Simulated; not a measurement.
# The band structure of Y₂CF₂ MXene bilayer

Y₂CF₂ MXene bilayer, a = 3.591 Å in the plane. The plot shows bands calculated with the PBE functional and spin–orbit coupling (a plane-wave cutoff of 420 eV and 12 × 12 × 1 k-points). Zero is the top of the valence band.

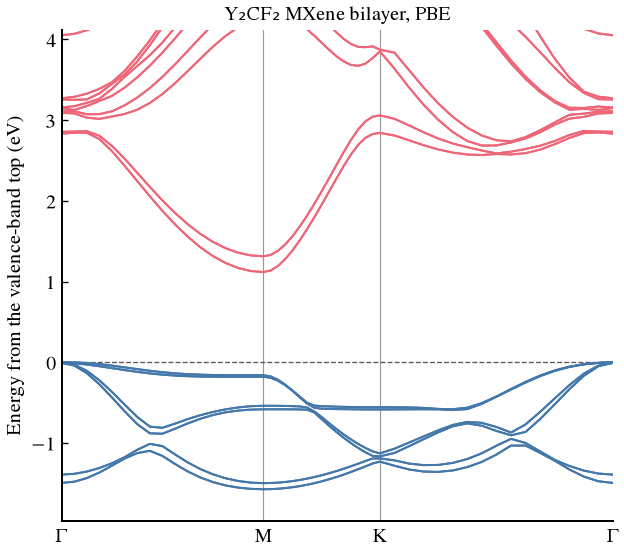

On the lines shown, the highest filled state is at Γ, the lowest empty one at M. The gap between them is 1.12 eV and indirect; the smallest vertical gap is 1.28 eV, at M. The uppermost set of filled bands, six in number, spans 1.6 eV on these lines. PBE as a rule gives too small a gap, so the measured one is probably larger.

| point | highest filled (eV) | lowest empty (eV) | difference (eV) |
| --- | --- | --- | --- |
| Γ | 0.00 | 2.83 | 2.83 |
| M | −0.16 | 1.12 | 1.28 |
| K | −0.56 | 2.84 | 3.40 |

Cost of the run (SCF and bands, PBE, spin-orbit, Y2CF2, 10 atoms, k-mesh 12×12×1, cutoff 420 eV): 78 s of wall time on 4 threads of Intel Xeon 6975P-C (Granite Rapids), shared host.
